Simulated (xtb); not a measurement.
# GFN1-xTB run of CH7GaSSi (SMILES C[SiH](S)[GaH2])

What is the vertical singlet–triplet gap of CH7GaSSi at GFN1-xTB? 

The results are computed with xtb 6.7.1.

18 further runs of the same task are left out: 1 that didn't finish, 17 set aside as unsound or not needed.

## 1. The molecule

CH7GaSSi has 11 atoms, charge 0, and is taken as a singlet. As SMILES, `C[SiH](S)[GaH2]`. The shape comes from GFN2-xTB, which is rough for such elements, and wasn't checked as a minimum. This is one conformer, not always the lowest.

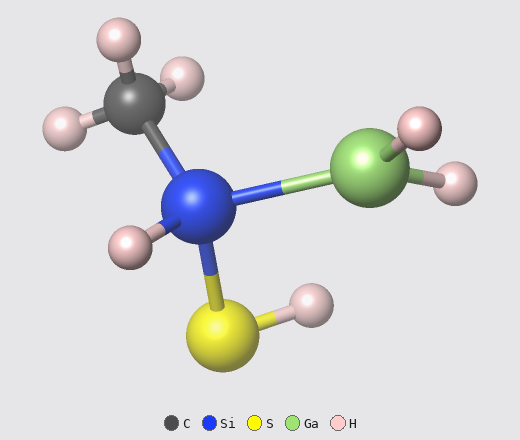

Viewed from a chosen angle; carbon dark grey, silicon blue, sulfur yellow, gallium green, hydrogen pink.

## 2. Energy and forces at GFN1-xTB

Input file struc.xyz:

```xyz
11
CH7GaSSi
C     -0.81595     1.57676    -0.05810
Si     0.65930     0.36855    -0.24978
S      1.58572     0.05091     1.70640
Ga    -0.02953    -1.90212    -0.73426
H     -1.58627     1.14457     0.58038
H     -1.26512     1.78404    -1.02684
H     -0.51186     2.52270     0.38259
H      1.75835     1.00864    -0.99209
H      0.80537    -0.97880     2.03095
H     -0.05474    -2.72801    -2.11592
H     -0.54528    -2.84725     0.47669
```

On the command line:

```sh
$ xtb struc.xyz --gfn 1 --grad > struc.out
```

Output:

```text
* xtb version 6.7.1
[...]
          :  # basis functions                  48          :
[...]
          :  # electrons                        24          :
[...]
          :  Hamiltonian                  GFN1-xTB          :
[...]
          :  net charge                          0          :
          :  unpaired electrons                  0          :
[...]
   *** convergence criteria satisfied after 10 iterations ***
[...]
         ::                     SUMMARY                     ::
         :::::::::::::::::::::::::::::::::::::::::::::::::::::
         :: total energy             -12.791636861638 Eh    ::
         :: gradient norm              0.039474211299 Eh/a0 ::
         :: HOMO-LUMO gap              4.195816338621 eV    ::
         ::.................................................::
         :: SCC energy               -12.888632887977 Eh    ::
         :: -> electrostatic           0.011634241360 Eh    ::
         :: repulsion energy           0.101172546533 Eh    ::
         :: dispersion energy         -0.004176520194 Eh    ::
         :: halogen bond corr.         0.000000000000 Eh    ::
         :: add. restraining           0.000000000000 Eh    ::
         :: total charge              -0.000000000000 e     ::
         :::::::::::::::::::::::::::::::::::::::::::::::::::::
[...]
        12        2.0000           -0.3943575             -10.7310 (HOMO)
        13                         -0.2401640              -6.5352 (LUMO)
[...]
     #   Z sym  total        # sym  WBO       # sym  WBO       # sym  WBO
 ---------------------------------------------------------------------------
     1   6 C    3.948 --     2 Si   1.028     7 H    0.939     6 H    0.939
                             5 H    0.935
     2  14 Si   4.391 --     3 S    1.257     1 C    1.028     4 Ga   0.893
                             8 H    0.893
     3  16 S    2.333 --     2 Si   1.257     9 H    0.909
     4  31 Ga   2.834 --     2 Si   0.893    10 H    0.857    11 H    0.855
     5   1 H    1.000 --     1 C    0.935
     6   1 H    0.999 --     1 C    0.939
     7   1 H    0.998 --     1 C    0.939
     8   1 H    0.992 --     2 Si   0.893
     9   1 H    0.989 --     3 S    0.909
    10   1 H    0.978 --     4 Ga   0.857
    11   1 H    0.977 --     4 Ga   0.855
[...]
          | TOTAL ENERGY              -12.791636861638 Eh   |
          | GRADIENT NORM               0.039474211299 Eh/α |
          | HOMO-LUMO GAP               4.195816338621 eV   |
           -------------------------------------------------
[...]
```

Standard error:

```text
normal termination of xtb
```

It took 0.093 s on 1 thread of Intel Xeon Platinum 8259CL at 2.50GHz (Skylake/Cascade Lake), shared host.

## 3. The triplet at the same level

Input file detailed.inp:

```
$chrg 0
$spin 2
$end
```

Input file input.xyz:

```xyz
11
start
C     -0.815950     1.576760    -0.058100
Si     0.659300     0.368550    -0.249780
S      1.585720     0.050910     1.706400
Ga    -0.029530    -1.902120    -0.734260
H     -1.586270     1.144570     0.580380
H     -1.265120     1.784040    -1.026840
H     -0.511860     2.522700     0.382590
H      1.758350     1.008640    -0.992090
H      0.805370    -0.978800     2.030950
H     -0.054740    -2.728010    -2.115920
H     -0.545280    -2.847250     0.476690
```

On the command line:

```sh
$ xtb input.xyz --input detailed.inp --gfn 1 --grad > out.txt
```

Output:

```text
* xtb version 6.7.1
[...]
          :  # basis functions                  48          :
[...]
          :  # electrons                        24          :
[...]
          :  Hamiltonian                  GFN1-xTB          :
[...]
          :  net charge                          0          :
          :  unpaired electrons                  2          :
[...]
   *** convergence criteria satisfied after 13 iterations ***
[...]
         ::                     SUMMARY                     ::
         :::::::::::::::::::::::::::::::::::::::::::::::::::::
         :: total energy             -12.634107837124 Eh    ::
         :: gradient norm              0.048554000886 Eh/a0 ::
         :: HOMO-LUMO gap              0.473295209897 eV    ::
         ::.................................................::
         :: SCC energy               -12.731103863463 Eh    ::
         :: -> electrostatic           0.007539110423 Eh    ::
         :: repulsion energy           0.101172546533 Eh    ::
         :: dispersion energy         -0.004176520194 Eh    ::
         :: halogen bond corr.         0.000000000000 Eh    ::
         :: add. restraining           0.000000000000 Eh    ::
         :: total charge               0.000000000000 e     ::
         :::::::::::::::::::::::::::::::::::::::::::::::::::::
[...]
        13        0.9999           -0.2333362              -6.3494 (HOMO)
        14        0.0001           -0.2159429              -5.8761 (LUMO)
[...]
     #   Z sym  total        # sym  WBO       # sym  WBO       # sym  WBO
 ---------------------------------------------------------------------------
     1   6 C    3.954 --     2 Si   0.970     6 H    0.941     5 H    0.937
                             7 H    0.936
     2  14 Si   4.368 --     3 S    1.186     4 Ga   1.029     1 C    0.970
                             8 H    0.883
     3  16 S    2.355 --     2 Si   1.186     9 H    0.913     4 Ga   0.129
     4  31 Ga   3.008 --     2 Si   1.029    11 H    0.832    10 H    0.832
                             3 S    0.129
     5   1 H    1.029 --     1 C    0.937
     6   1 H    1.041 --     1 C    0.941
     7   1 H    0.998 --     1 C    0.936
     8   1 H    0.994 --     2 Si   0.883
     9   1 H    1.000 --     3 S    0.913
    10   1 H    0.983 --     4 Ga   0.832
[...]
          | TOTAL ENERGY              -12.634107837124 Eh   |
          | GRADIENT NORM               0.048554000886 Eh/α |
          | HOMO-LUMO GAP               0.473295209897 eV   |
           -------------------------------------------------
[...]
```

Standard error:

```text
normal termination of xtb
```

It took 0.059 s on 1 thread of Intel Xeon Platinum 8259CL at 2.50GHz (Skylake/Cascade Lake), shared host.

## 4. Outcome

Level: GFN1-xTB.

| quantity | value |
| --- | --- |
| singlet: total energy | -12.79164 Eh |
| singlet: dipole moment | 1.97 D |
| singlet: HOMO energy | -10.73 eV |
| singlet: LUMO energy | -6.54 eV |
| singlet: HOMO–LUMO gap | 4.20 eV |
| singlet: dispersion energy | -10.97 kJ/mol |
| singlet: largest force on an atom | 1.509 eV/Å |
| triplet: total energy | -12.63411 Eh |
| triplet: dipole moment | 2.42 D |
| triplet: HOMO energy (partly filled) | -6.35 eV |
| triplet: LUMO energy | -5.88 eV |
| triplet: dispersion energy | -10.97 kJ/mol |
| triplet: largest force on an atom | 1.933 eV/Å |
| vertical energy of the triplet above the singlet | 4.287 eV |

In words: The method runs without spin polarisation, so open shells lack the exchange term that lowers high spin: such gaps come out too high and can have the wrong sign. The largest force (singlet) is 1.51 eV/Å: the shape isn't a stationary point for this species at this level. At this shape the triplet lies 4.29 eV (99 kcal/mol) above the singlet. Mulliken charges (singlet) run from -0.21 on S3 to +0.26 on Ga4. Mulliken charges (triplet) run from -0.18 on S3 to +0.23 on Si2.
